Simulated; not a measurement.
# Zr/AlN/TaC: current against voltage, part 2 of 4

Wanted: I(V) for Zr/AlN/TaC. The lower electrode is Zr hcp(0001), the upper one TaC rock salt(111); the barrier is AlN zinc blende(111) (whole bilayers). In the first transport cell, after relaxation, the nearest pair of electrode and barrier is Zr–N at 2.12 Å, along the normal, at the lower face and Ta–Al at 3.20 Å, at a slant, at the upper one. All share a net of side 3.111 Å, which strains the lower electrode by -3.7 %, the upper one by -1.8 % and the barrier by +0.0 %, against typed lattice constants near PBE's. The first steps treat the bulk electrodes alone.

PBE DFT, plane waves, PAW files (the session's first sound run).

So far: Starting point; Layer spacing of the electrode, 2 atoms, electrode Zr hcp(0001); Layer spacing of the electrode, 6 atoms, electrode TaC rock salt(111).

**4. Relaxation**

System of this step: Zr/AlN/TaC. The cell holds 14 atoms: 4 Zr, 3 N, 3 Al, 2 Ta and 2 C. Cell: a = 3.111 Å, b = 3.111 Å, c = 38.462 Å, α = 90.0°, β = 90.0°, γ = 120.0°. Vacuum lies along c.

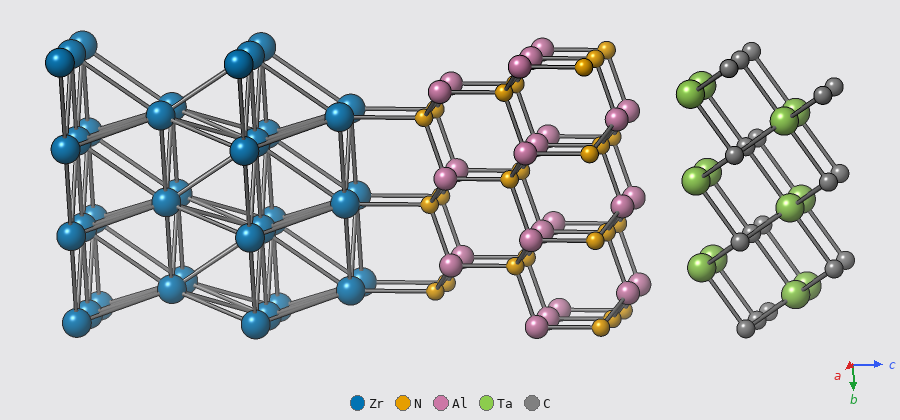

The cell of this step (zirconium blue, nitrogen orange, aluminium pink, tantalum green, carbon grey). 2×3×1 cells are drawn. Some periodic images of atoms are drawn too.

Tunnelling depends exponentially on distance, so the interfaces are relaxed first. A short slab in vacuum serves: only the barrier and the layers next to it are taken over, and later cells can add or drop layers in the barrier's middle. The dipole correction removes the field that unlike faces would set up across the vacuum.

Input file input.yaml:

```yaml
crystal:
  lattice:
    - [3.111, 0.0, 0.0]
    - [-1.5555, 2.6942050312, 0.0]
    - [0.0, 0.0, 38.462397452]
  atoms:
    - { symbol: Zr, position: [0.0, 0.0, 0.2079953547] }
    - { symbol: Zr, position: [0.33333333, 0.66666667, 0.2769371255] }
    - { symbol: Zr, position: [0.0, 0.0, 0.3458788963] }
    - { symbol: Zr, position: [0.33333333, 0.66666667, 0.4148206671] }
    - { symbol: "N", position: [0.33333333, 0.66666667, 0.4800792096] }
    - { symbol: Al, position: [0.66666667, 0.33333333, 0.496592061] }
    - { symbol: "N", position: [0.66666667, 0.33333333, 0.5461306151] }
    - { symbol: Al, position: [0.0, 0.0, 0.5626434664] }
    - { symbol: "N", position: [0.0, 0.0, 0.6121820205] }
    - { symbol: Al, position: [0.33333333, 0.66666667, 0.6286948719] }
    - { symbol: Ta, position: [0.66666667, 0.33333333, 0.6898653397] }
    - { symbol: C, position: [0.0, 0.0, 0.7239117749] }
    - { symbol: Ta, position: [0.33333333, 0.66666667, 0.7579582101] }
    - { symbol: C, position: [0.66666667, 0.33333333, 0.7920046453] }
kpoints:
  mp_grid: { grid: [8, 8, 1] }
scf:
  occupations: { method: fermi_dirac, width: 0.1 }
  max_iter: 150
hamiltonian:
  xc: pbe
efield:
  axis: 3
  dipole_correction: true
relax:
  f_tol: 0.04
  max_steps: 60
output:
  forces: true
```

On the command line:

```
$ dft run input.yaml --threads 4 --pin off --max-ram 16384MiB --backend cpu --events-out ev --progress --plain --runs-dir out
```

Numbers of over 12 decimals in the logs are rounded to 6 here.

The log of the run:

```text
[...]
Crystal: 14 atoms, lattice volume = 322.379 Å³
Basis set: ecut = 420 eV, 6285 PW (Γ), exchange–correlation on 48×48×540 points (8 copies of the dense FFT grid, shifted against one another)
Bands: 67, of which v1, the nominal top of the filled ones, is band 53 counted from 1 (52 counted from 0)
Symmetry: 6 space group operations
[...]
k-points: 10 of 64 (time reversal used)
[...]
SCF iter   1: F=—  HF=-39870.206233 eV  |F-HF|=—  |Δ(HF+E_count)|=         —  Δρ=1.47e-2  dr2=3.06e1  ethr=1.77e-3  p=-0.074 e·Å  D=-4.16e-2 V/Å  ΔV_dip=1.60 eV  dr2_dipole=2.68e1  V_vac-E_F(+/−)=6.06/4.47 eV  ⟨swp⟩=9.2  Hψ=3403  notcnv=0
efield: sawtooth ramp at fractional position 0.9500 (placed from the atoms, in the widest stretch of the axis that holds none; the zero of the levels goes with the place), width 0.1000; the density the first Hamiltonian is built on has a dipole p = -0.074 e·Å; the dipole correction subtracts the counter field D = -4.16e-2 V/Å, which shifts the + side's vacuum level by +1.60 eV against the − side's; the planar-averaged density in the ramp window peaks in size at 9.6e-5 e/Å³
[...]
SCF iter   2: F=—  HF=-39869.907413 eV  |F-HF|=—  |Δ(HF+E_count)|=   2.99e-1  Δρ=7.72e-3  dr2=6.79e0  ethr=1.77e-3  p=-0.103 e·Å  D=-5.80e-2 V/Å  ΔV_dip=2.23 eV  dr2_dipole=7.34e0  V_vac-E_F(+/−)=6.48/4.24 eV  ⟨swp⟩=3.0  Hψ=968  notcnv=0  defer=3
[...]
SCF iter   7: F=-39869.872316 eV  HF=-39869.872341 eV  |F-HF|=2.45e-5  |Δ(HF+E_count)|=   1.93e-5  Δρ=4.07e-5  dr2=2.62e-5  ethr=3.77e-8  p=-0.113 e·Å  D=-6.33e-2 V/Å  ΔV_dip=2.44 eV  dr2_dipole=2.37e-6  V_vac-E_F(+/−)=6.68/4.24 eV  ⟨swp⟩=4.6  Hψ=3008  notcnv=0
WARN: efield: at this solve's end the planar-averaged density reaches 1.98e-5 e/Å³ inside the ramp window [0.9240, 0.0760] (bound 1e-5 e/Å³); the window's nearer edge stands 5.08 Å from this solve's nearest atom along the axis. Its work functions, free energy, forces, stress, dipole, levels and responses can be off, and this figure does not tell by how much. A short vacuum, a low `basis.ecutwfc` or `basis.ecutrho_ratio` and negative occupations (`scf.occupations.method`) can put density there. See the manual's quickstart, § The vacuum guard
SCF 1 converged in 7 iterations: F = -39869.872316 eV  dr2 = 2.62e-5
[...]
relax step   1: F+E_penalty+E_count = -39869.87231610 eV  Δ(F+E_penalty+E_count) = +0.000e0 eV  max|allowed force component| = 3.100e0 eV/Å  Δτ_max = 0.0000 Å  (7 SCF iters, dr2 threshold 4.00e-5 eV, accepted)
[...]
SCF iter   1: F=—  HF=-39871.381433 eV  |F-HF|=—  |Δ(HF+E_count)|=         —  Δρ=1.58e-2  dr2=1.01e1  ethr=3.10e-3  p=-0.113 e·Å  D=-6.33e-2 V/Å  ΔV_dip=2.44 eV  dr2_dipole=3.95e0  V_vac-E_F(+/−)=6.67/4.24 eV  ⟨swp⟩=6.1  Hψ=1772  notcnv=0  defer=3
efield: sawtooth ramp at fractional position 0.9500 (handed on by an earlier solve), width 0.1000; the density the first Hamiltonian is built on has a dipole p = -0.113 e·Å; the dipole correction subtracts the counter field D = -6.33e-2 V/Å, which shifts the + side's vacuum level by +2.44 eV against the − side's; the planar-averaged density in the ramp window peaks in size at 1.7e-5 e/Å³
[...]
SCF iter   2: F=—  HF=-39871.083543 eV  |F-HF|=—  |Δ(HF+E_count)|=   2.98e-1  Δρ=8.34e-3  dr2=7.24e-1  ethr=3.10e-3  p=-0.110 e·Å  D=-6.17e-2 V/Å  ΔV_dip=2.37 eV  dr2_dipole=2.10e-2  V_vac-E_F(+/−)=6.63/4.26 eV  ⟨swp⟩=3.2  Hψ=1183  notcnv=0  defer=3
[...]
SCF iter   7: F=-39871.007106 eV  HF=-39871.007152 eV  |F-HF|=4.60e-5  |Δ(HF+E_count)|=   6.06e-6  Δρ=8.68e-5  dr2=5.14e-5  ethr=9.43e-8  p=-0.118 e·Å  D=-6.64e-2 V/Å  ΔV_dip=2.55 eV  dr2_dipole=3.00e-6  V_vac-E_F(+/−)=6.82/4.26 eV  ⟨swp⟩=3.9  Hψ=2717  notcnv=0
[...]
SCF 2 converged in 7 iterations: F = -39871.007106 eV  dr2 = 5.14e-5
relax step   2: F+E_penalty+E_count = -39871.00710585 eV  Δ(F+E_penalty+E_count) = -1.135e0 eV  max|allowed force component| = 1.762e0 eV/Å  Δτ_max = 0.1925 Å  (7 SCF iters, dr2 threshold 1.00e-4 eV, accepted)
SCF iter   1: F=—  HF=-39871.618005 eV  |F-HF|=—  |Δ(HF+E_count)|=         —  Δρ=1.93e-2  dr2=6.23e0  ethr=3.10e-3  p=-0.118 e·Å  D=-6.64e-2 V/Å  ΔV_dip=2.55 eV  dr2_dipole=2.07e-1  V_vac-E_F(+/−)=6.80/4.25 eV  ⟨swp⟩=6.6  Hψ=2152  notcnv=0  defer=3
[...]
SCF iter   7: F=-39871.175410 eV  HF=-39871.175424 eV  |F-HF|=1.40e-5  |Δ(HF+E_count)|=   5.61e-6  Δρ=4.31e-5  dr2=1.85e-5  ethr=9.43e-8  p=-0.125 e·Å  D=-7.00e-2 V/Å  ΔV_dip=2.69 eV  dr2_dipole=3.68e-7  V_vac-E_F(+/−)=6.96/4.27 eV  ⟨swp⟩=3.8  Hψ=2533  notcnv=0
[...]
SCF 3 converged in 7 iterations: F = -39871.175410 eV  dr2 = 1.85e-5
relax step   3: F+E_penalty+E_count = -39871.17540955 eV  Δ(F+E_penalty+E_count) = -1.683e-1 eV  max|allowed force component| = 1.233e0 eV/Å  Δτ_max = 0.1866 Å  (7 SCF iters, dr2 threshold 1.00e-4 eV, accepted)
[...]
relax step   4: F+E_penalty+E_count = -39871.24459276 eV  Δ(F+E_penalty+E_count) = -6.918e-2 eV  max|allowed force component| = 3.029e-1 eV/Å  Δτ_max = 0.0549 Å  (6 SCF iters, dr2 threshold 1.00e-4 eV, accepted)
[...]
relax step   5: F+E_penalty+E_count = -39871.24884281 eV  Δ(F+E_penalty+E_count) = -4.250e-3 eV  max|allowed force component| = 2.257e-1 eV/Å  Δτ_max = 0.0499 Å  (6 SCF iters, dr2 threshold 5.73e-6 eV, accepted)
[...]
relax step   6: F+E_penalty+E_count = -39871.25220921 eV  Δ(F+E_penalty+E_count) = -3.366e-3 eV  max|allowed force component| = 1.078e-1 eV/Å  Δτ_max = 0.0300 Å  (6 SCF iters, dr2 threshold 3.18e-6 eV, accepted)
[...]
relax step   7: F+E_penalty+E_count = -39871.25254544 eV  Δ(F+E_penalty+E_count) = -3.362e-4 eV  max|allowed force component| = 3.036e-2 eV/Å  Δτ_max = 0.0048 Å  (5 SCF iters, dr2 threshold 2.65e-6 eV, accepted)
[...]
SCF iter   3: F=-39871.252546 eV  HF=-39871.252546 eV  |F-HF|=4.03e-8  |Δ(HF+E_count)|=   1.14e-7  Δρ=2.69e-6  dr2=7.47e-8  ethr=9.43e-11  p=-0.123 e·Å  D=-6.92e-2 V/Å  ΔV_dip=2.66 eV  dr2_dipole=1.54e-9  V_vac-E_F(+/−)=6.94/4.28 eV  ⟨swp⟩=4.1  Hψ=2593  notcnv=0
[...]
SCF 8 converged in 3 iterations: F = -39871.252546 eV  dr2 = 7.47e-8
relax step   8: F+E_penalty+E_count = -39871.25254592 eV  Δ(F+E_penalty+E_count) = -4.774e-7 eV  max|allowed force component| = 3.033e-2 eV/Å  Δτ_max = 0.0000 Å  (3 SCF iters, accepted)
SCF converged after 3 iterations
Free energy (F): -39871.252546 eV
[...]
Internal energy: -39870.978883 eV  (E = F + TS)
E sigma→0 (E₀):  -39871.115714 eV
Entropy (-TS):   -0.273663 eV (-19.547 meV/atom)
Fermi energy:    6.298150 eV
Dipole field:    D = -0.069253 V/Å  (p = -0.123380 e·Å, saw-weighted, corrected)
Work function:   Φ+ = 6.9380 eV   Φ− = 4.2741 eV
Levels:          The Fermi level and band energies are counted from a zero that moves with the ramp; work functions are not
Vacuum region:   at the solve's end the planar-averaged density reaches 1.78e-5 e/Å³ inside the ramp window [0.9240, 0.0760] (bound 1e-5 e/Å³); by the running means of the window's planes the mean density over a ramp is at most 1.58e-5 e/Å³, which is held to the bound (the quickstart, § The vacuum guard, A window that rings)
[...]
--- Forces (eV/Å), atoms counted from 1 ---
  atom   1  Zr     0.00000000    -0.00000000     0.00045529
  atom   2  Zr    -0.00000000     0.00000000     0.00008088
  atom   3  Zr     0.00000000    -0.00000000    -0.00081371
  atom   4  Zr     0.00000000     0.00000000    -0.00499738
  atom   5  N      0.00000000    -0.00000000     0.00843693
  atom   6  Al     0.00000000     0.00000000    -0.01134384
  atom   7  N      0.00000000    -0.00000000    -0.01745602
  atom   8  Al     0.00000000     0.00000000     0.03032814
  atom   9  N     -0.00000000    -0.00000000     0.00881842
  atom  10  Al     0.00000000     0.00000000    -0.01689984
  atom  11  Ta    -0.00000000    -0.00000000     0.00290287
  atom  12  C      0.00000000     0.00000000     0.00083159
  atom  13  Ta     0.00000000    -0.00000000    -0.00186460
  atom  14  C      0.00000000    -0.00000000     0.00150098
  max |Σ_I F_I| component: 2.03e-5 eV/Å
--- Relaxed structure (8 steps of the walk, 8 accepted, 0 SCFs on fresh bases) ---
  F+E_penalty+E_count = -39871.25254592 eV   max|allowed force component| = 3.033e-2 eV/Å
  atoms:
    - { symbol: Zr, position: [1.3506725716830035e-17, -1.302812716624801e-17, 0.211514] }
    - { symbol: Zr, position: [0.333333, 0.666667, 0.277093] }
    - { symbol: Zr, position: [9.445324510188072e-18, -1.302812716624801e-17, 0.346835] }
    - { symbol: Zr, position: [0.333333, 0.666667, 0.421414] }
    - { symbol: N, position: [0.333333, 0.666667, 0.476478] }
    - { symbol: Al, position: [0.666667, 0.333333, 0.492803] }
    - { symbol: N, position: [0.666667, 0.333333, 0.542146] }
    - { symbol: Al, position: [2.050126759270701e-18, -1.3028127166248005e-17, 0.558934] }
    - { symbol: N, position: [1.752904072663355e-18, -1.3028127166248006e-17, 0.608285] }
    - { symbol: Al, position: [0.333333, 0.666667, 0.626589] }
    - { symbol: Ta, position: [0.666667, 0.333333, 0.695311] }
    - { symbol: C, position: [8.815318332773146e-18, -1.3028127166248046e-17, 0.724470] }
    - { symbol: Ta, position: [0.333333, 0.666667, 0.763717] }
    - { symbol: C, position: [0.666667, 0.333333, 0.790106] }
```

Wall time 33 s (4 threads of Arm Neoverse V1, shared host); peak memory 0.88 GiB.

The steps of the relaxation:

```
step  energy less that of the first step (eV)  largest force component (eV/Å)
   1                                   0.0000                          3.1000
   2                                  -1.1348                          1.7618
   3                                  -1.3031                          1.2333
   4                                  -1.3723                          0.3029
   5                                  -1.3765                          0.2257
   6                                  -1.3799                          0.1078
   7                                  -1.3802                          0.0304
   8                                  -1.3802                          0.0303
```

Forces are held to the 6 operations that the run works with; a distortion that breaks them can't arise in this run.

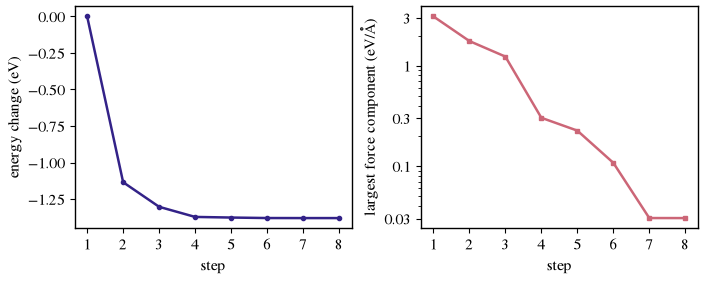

Energy and largest force along the relaxation.

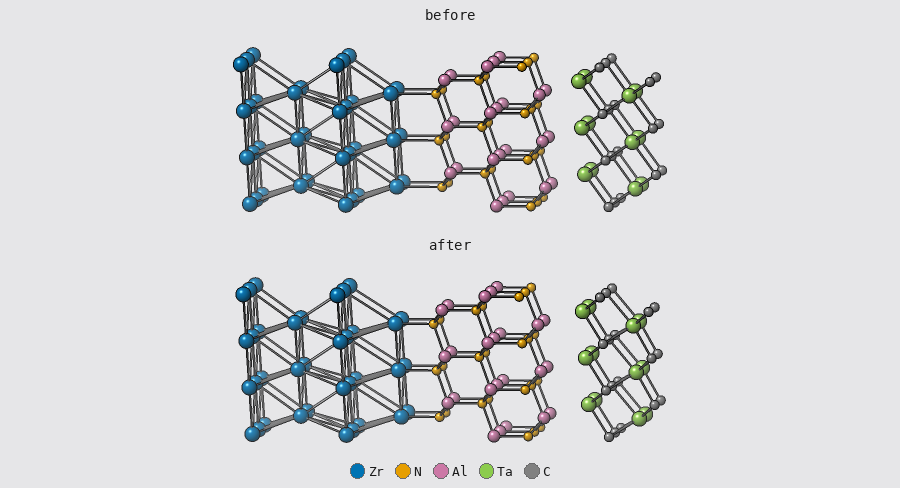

Before and after, at one scale.

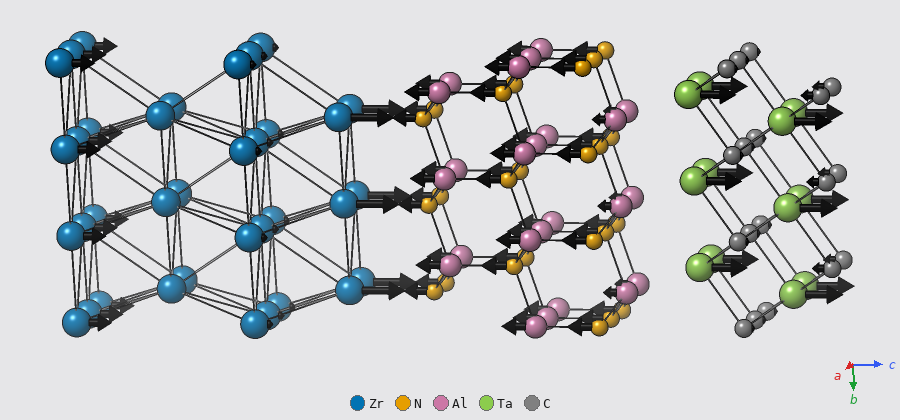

Displacements in the relaxation, exaggerated; the longest in the cell stands for 0.25 Å. 2×3×1 cells are drawn. Some periodic images of atoms are drawn too.

The atoms that moved most (Å):

```
atom     dx     dy      dz  length
 Zr4  0.000  0.000   0.254   0.254
Ta13  0.000  0.000   0.222   0.222
Ta11  0.000  0.000   0.209   0.209
  N7  0.000  0.000  -0.153   0.153
  N9  0.000  0.000  -0.150   0.150
 Al6  0.000  0.000  -0.146   0.146
 Al8  0.000  0.000  -0.143   0.143
  N5  0.000  0.000  -0.139   0.139
```

Numbers from this step:

| Item | Value |
| --- | --- |
| free energy | -39871.2525 eV |
| Fermi energy | 6.298 eV |

The largest force component on a free atom ends at 0.030 eV/Å. At one or more of this run's solves the program warned of density in the dipole ramp over its bound, where dipole, forces and levels can be off.

[end of part 2 of 4]

[Logs are printed without paths, hosts, clocks, repeated set-up lines and the standing remarks that a program may print on its own settings, such as how far it seeks lower states.]

[Hosts, paths, dates, database ids (printed as entryN), source tags and the programs' standing remarks are cut or masked in the printed files.]
